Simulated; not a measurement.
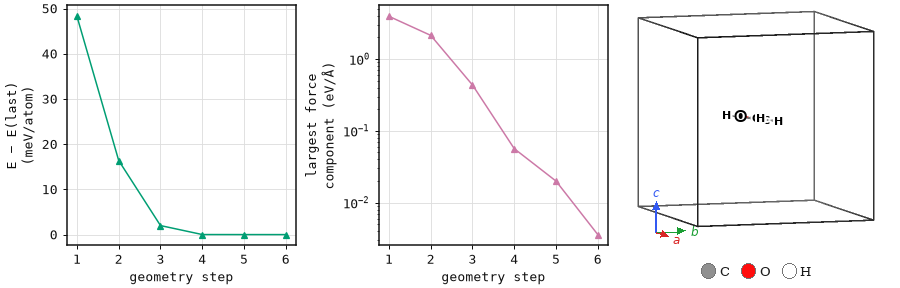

Beside the plot: the structure at the start.

History of a geometry optimisation. Only the atoms move.

- system: H$_{4}$C$_{4}$O (9 atoms in the cell)
- method: unnamed code, DFT PBE, scalar-relativistic, plane waves, PAW; cutoff 420 eV, 1×1×1 k-mesh, Gaussian smearing of 0.005 eV

Question: How did the optimisation end?

Answer: The optimisation met its thresholds at geometry 6, counting the start as the first. The energy fell by about 48 meV/atom from the first step to the last. The largest force component goes from about 3.9 eV/Å at the start to 4 × 10⁻³ eV/Å at the end.

Run time: the PBE relaxation behind this (9 atoms in its input) needed 15 s on 4 threads of AMD EPYC 9R45 (Zen 5). The host was shared with other jobs. The program was a development build.
